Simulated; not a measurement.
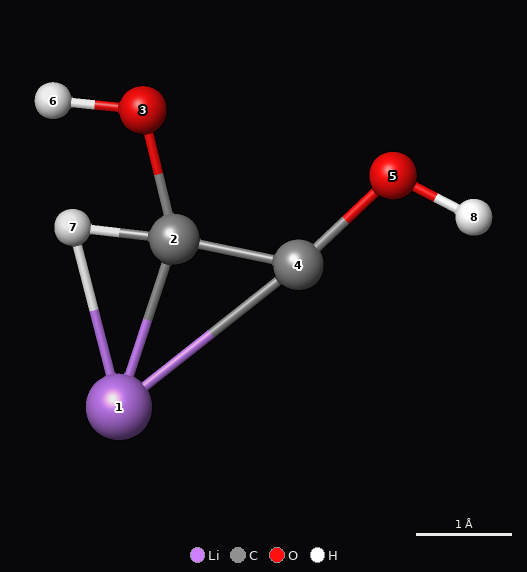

This is the input geometry for a relaxation of C₂H₃LiO₂. A ball-and-stick model, seen face on.

The run was meant to prepare an end point of a later path (hydrogen shift) calculation, from a guessed geometry; whether the relaxed structure still is that end point isn't judged here.

Level of theory: RKS BHLYP/6-31G*.

The input:
```yaml
crystal:
  periodic: [false, false, false]
  atoms:
    - { symbol: Li, position_ang: [-0.22605, -2.1713, 0.72126] }
    - { symbol: C, position_ang: [-0.61157, -0.37414, 0.32259] }
    - { symbol: O, position_ang: [-1.54119, 0.67906, 0.34511] }
    - { symbol: C, position_ang: [0.58552, -0.05056, -0.19045] }
    - { symbol: O, position_ang: [0.94217, 1.20309, -0.67733] }
    - { symbol: H, position_ang: [-2.36188, 0.35605, 0.72019] }
    - { symbol: H, position_ang: [-1.55698, -0.73998, 0.72317] }
    - { symbol: H, position_ang: [1.84481, 1.17775, -0.99941] }
basis:
  gaussian: { orbitals: "6-31G*" }
hamiltonian:
  xc: { name: BHLYP }
relax:
  f_tol: 0.02
  max_steps: 50
output:
  orbitals: {}
```

Command:
```bash
dft run input.yaml --threads 1 --pin off --max-ram 2048MiB --backend cpu --events-out ev --progress --plain --runs-dir out
```

Predict the outcome.

The atom that moves furthest after the best rigid fit is H6 (1.53 Å). By element the largest moves are H 1.53 Å, Li 0.79 Å, O 0.46 Å, C 0.42 Å. Near-neighbour distances that change, for instance: Li1–C4 2.447 → 1.877 Å, Li1–C2 1.881 → 2.279 Å, Li1–H7 1.954 → 2.124 Å, C2–O3 1.405 → 1.367 Å. Among the angles between lasting bonds that change: C4–C2–H7 174.3° → 123.3°, Li1–C2–C4 97.4° → 55.4°, O3–C2–H7 70.8° → 110.2°. The energy falls by 102.7 kcal/mol in 24 accepted moves (28 points after the start). The largest force component goes from 5 to 0.018 eV/Å. The line search rejected the trial steps at points 4, 10, 12, 23 of the run, counted from 0.

Step by step:

```json
{"step": "0", "E − E(0), kcal/mol": "0.00", "largest force component, eV/Å": "5.0410", "note": ""}
{"step": "1", "E − E(0), kcal/mol": "-45.28", "largest force component, eV/Å": "4.1385", "note": ""}
{"step": "2", "E − E(0), kcal/mol": "-83.06", "largest force component, eV/Å": "2.8648", "note": ""}
{"step": "3", "E − E(0), kcal/mol": "-91.77", "largest force component, eV/Å": "1.2686", "note": ""}
{"step": "4", "E − E(0), kcal/mol": "-91.35", "largest force component, eV/Å": "1.2065", "note": "rejected"}
{"step": "5", "E − E(0), kcal/mol": "-94.47", "largest force component, eV/Å": "0.2000", "note": ""}
{"step": "6", "E − E(0), kcal/mol": "-94.74", "largest force component, eV/Å": "0.1597", "note": ""}
{"step": "7", "E − E(0), kcal/mol": "-94.96", "largest force component, eV/Å": "0.5250", "note": ""}
{"step": "8", "E − E(0), kcal/mol": "-95.11", "largest force component, eV/Å": "0.5648", "note": ""}
{"step": "9", "E − E(0), kcal/mol": "-95.49", "largest force component, eV/Å": "0.1485", "note": ""}
{"step": "10", "E − E(0), kcal/mol": "-94.86", "largest force component, eV/Å": "1.7764", "note": "rejected"}
{"step": "11", "E − E(0), kcal/mol": "-95.69", "largest force component, eV/Å": "0.1286", "note": ""}
{"step": "12", "E − E(0), kcal/mol": "-95.63", "largest force component, eV/Å": "0.9439", "note": "rejected"}
{"step": "13", "E − E(0), kcal/mol": "-95.82", "largest force component, eV/Å": "0.1533", "note": ""}
{"step": "14", "E − E(0), kcal/mol": "-95.93", "largest force component, eV/Å": "0.2435", "note": ""}
{"step": "15", "E − E(0), kcal/mol": "-96.04", "largest force component, eV/Å": "0.5506", "note": ""}
{"step": "16", "E − E(0), kcal/mol": "-96.14", "largest force component, eV/Å": "0.8704", "note": ""}
{"step": "17", "E − E(0), kcal/mol": "-96.91", "largest force component, eV/Å": "0.4577", "note": ""}
{"step": "18", "E − E(0), kcal/mol": "-97.80", "largest force component, eV/Å": "0.7155", "note": ""}
{"step": "19", "E − E(0), kcal/mol": "-99.19", "largest force component, eV/Å": "0.7474", "note": ""}
{"step": "20", "E − E(0), kcal/mol": "-101.10", "largest force component, eV/Å": "0.3549", "note": ""}
{"step": "21", "E − E(0), kcal/mol": "-101.30", "largest force component, eV/Å": "1.0312", "note": ""}
{"step": "22", "E − E(0), kcal/mol": "-101.64", "largest force component, eV/Å": "0.7981", "note": ""}
{"step": "23", "E − E(0), kcal/mol": "-101.27", "largest force component, eV/Å": "0.7480", "note": "rejected"}
{"step": "24", "E − E(0), kcal/mol": "-102.06", "largest force component, eV/Å": "0.9081", "note": ""}
{"step": "25", "E − E(0), kcal/mol": "-102.42", "largest force component, eV/Å": "0.5516", "note": ""}
{"step": "26", "E − E(0), kcal/mol": "-102.71", "largest force component, eV/Å": "0.0961", "note": ""}
{"step": "27", "E − E(0), kcal/mol": "-102.72", "largest force component, eV/Å": "0.0297", "note": ""}
{"step": "28", "E − E(0), kcal/mol": "-102.72", "largest force component, eV/Å": "0.0181", "note": ""}
```

Final geometry:

```xyz
8

Li    0.5036   -2.0841    0.4230
C    -0.9813   -0.3551    0.4412
O    -1.9036    0.6535    0.4686
C     0.2800   -0.2742   -0.0206
O     0.5716    0.9957   -0.4907
H    -1.4585    1.4176    0.0916
H    -1.4086   -1.2655    0.8548
H     1.4716    0.9920   -0.8028
```

After the run, drawn alike:

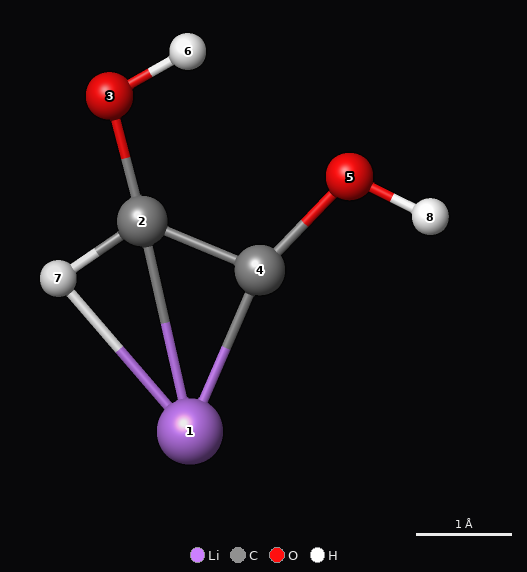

The BHLYP/6-31G* relaxation behind this (8 atoms in its input) took 1.9 min of wall time on one thread of Intel Xeon at 2.7 GHz, with a peak memory of 0.16 GiB. The host was shared, so the time is rough. The program was a development build.
